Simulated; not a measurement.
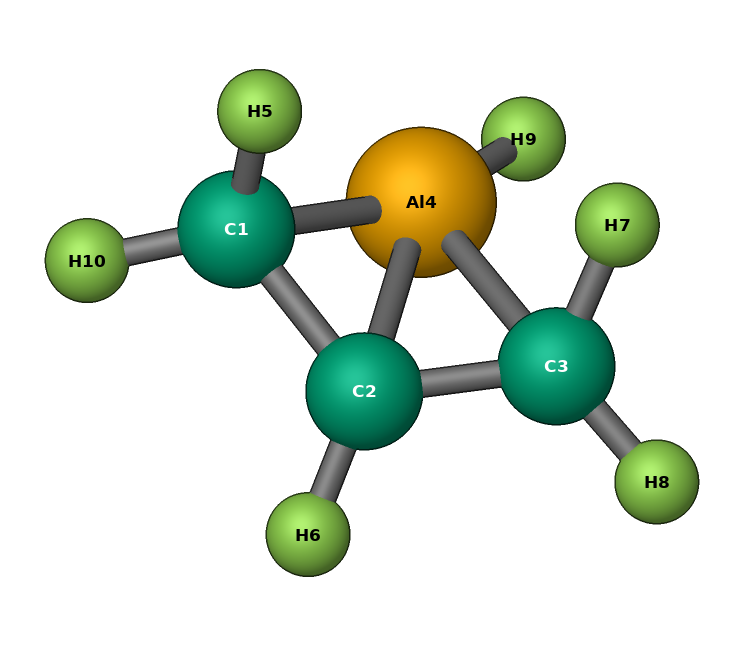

The questions are on Mulliken charges. Charge +1, singlet. Computed geometry: PBE0-D4/def2-TZVP optimisation. No frequency run is at hand to confirm it as a minimum. Properties computed with RKS PBE0-D4/def2-TZVP.

Give the Mulliken charges atom by atom.

```csv
atom,value (e)
C1,−0.39
C2,0.00
C3,−0.29
Al4,0.56
H5,0.22
H6,0.20
H7,0.21
H8,0.22
H9,0.06
H10,0.21
```

Mulliken values depend strongly on the basis set and can even reverse the polarity of a bond.

Run time: the PBE0-D4/def2-TZVP run behind this (10 atoms in its input) needed 30 s of wall time on 2 threads of Intel Xeon at 2.3 GHz. The host was shared with other jobs. The program was a development build.
